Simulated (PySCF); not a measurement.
**C₃H₈O₂SSi: density, localisation and related maps**

Input file:

```
{"job": {"kind": "uv", "xc": "PBE0", "basis": "def2-SVPD", "nstates": 8, "ntriplets": 3}, "charge": 0, "multiplicity": 1}
S      2.889632     0.121724    -0.217901
C      1.272087    -0.686277    -0.440054
C      0.319927    -0.339465     0.697278
C     -1.051782    -1.024129     0.493702
O     -1.899047    -0.103968    -0.127347
Si    -1.353723     1.434170     0.032412
O      0.085002     1.040866     0.721431
H      2.382937     1.323194     0.043329
H      1.472950    -1.755903    -0.466308
H      0.847815    -0.362311    -1.391624
H      0.768502    -0.624372     1.656009
H     -1.478150    -1.311383     1.459988
H     -0.968942    -1.912007    -0.137972
H     -2.091324     2.211054     1.011028
H     -1.200299     1.996795    -1.298331
```

Command:

```sh
OMP_NUM_THREADS=1 python probes_run.py task.json out
```

Geometry: GFN2-xTB.

These are results of PBE0/def2-SVPD, SCF density, gas phase in PySCF, not measurements.

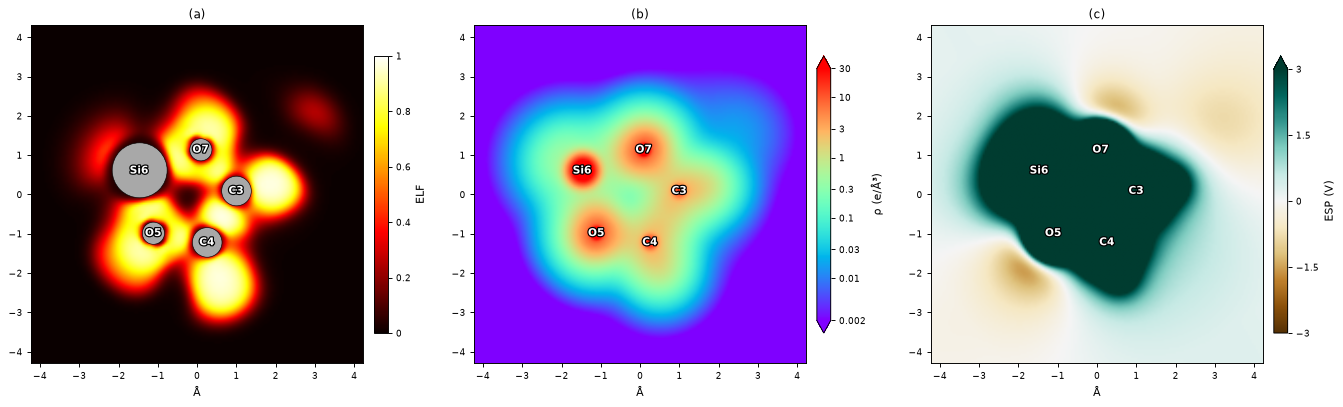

Figure 1. (a) electron localisation function; (b) electron density; (c) electrostatic potential on the plane of atoms O5, Si6 and O7. Grey discs cover the atomic cores in the ELF map.

> Describe what can be read from this map.

- Atoms in the plane: C, O and Si.
- C–O (1.40 Å): ρ at the midpoint is about 2.1 e/Å³, with its minimum of 1.7 e/Å³ about 0.5 Å from C; the ELF peaks at about 0.90 between the atoms; a shared but strongly polarised pair.
- C–C (1.55 Å): ρ is about 1.7 e/Å³ halfway; the ELF peaks at about 0.95 between the atoms: a shared electron pair.
- Si–O (1.64 Å): ρ is about 1.2 e/Å³ halfway; the ELF peaks at about 0.90 between the atoms (a polar covalent bond).
- The ELF also peaks beside O5 and O7, away from the bonds: lone-pair regions.
- In this plane, outside the dense part of the molecule, the potential is most negative (−1.5 V) near O5.

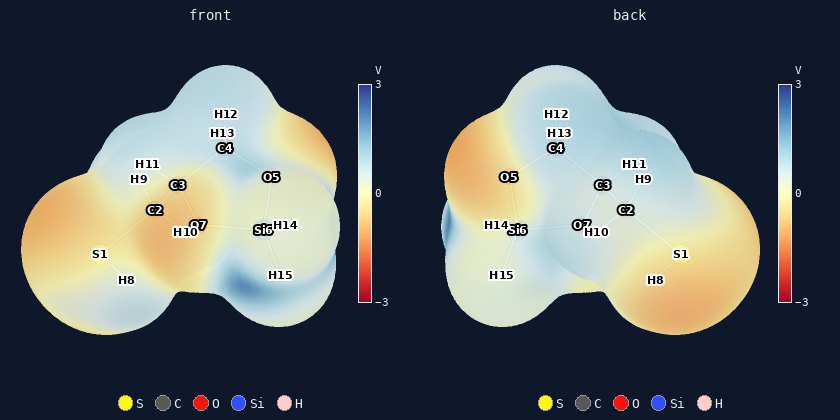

Figure 2. The molecular electrostatic potential painted on the density surface at 0.002 e/bohr³, seen from the front and from behind; red is negative and blue positive.

> Where is the surface potential most negative and most positive?

The most negative region (about −1.1 V, or −25 kcal/mol for a unit charge) lies over S1 and O5, the most positive (about +2.0 V, or +46 kcal/mol for a unit charge) over Si6.

> What dipole moment does the calculation give?

Its dipole moment is 1.61 D.

The TDDFT PBE0/def2-SVPD run behind this (15 atoms in its input) took 49 s of wall time on one thread of Arm Neoverse V1, with a peak memory of 0.84 GiB. The host was shared, so the time is rough.
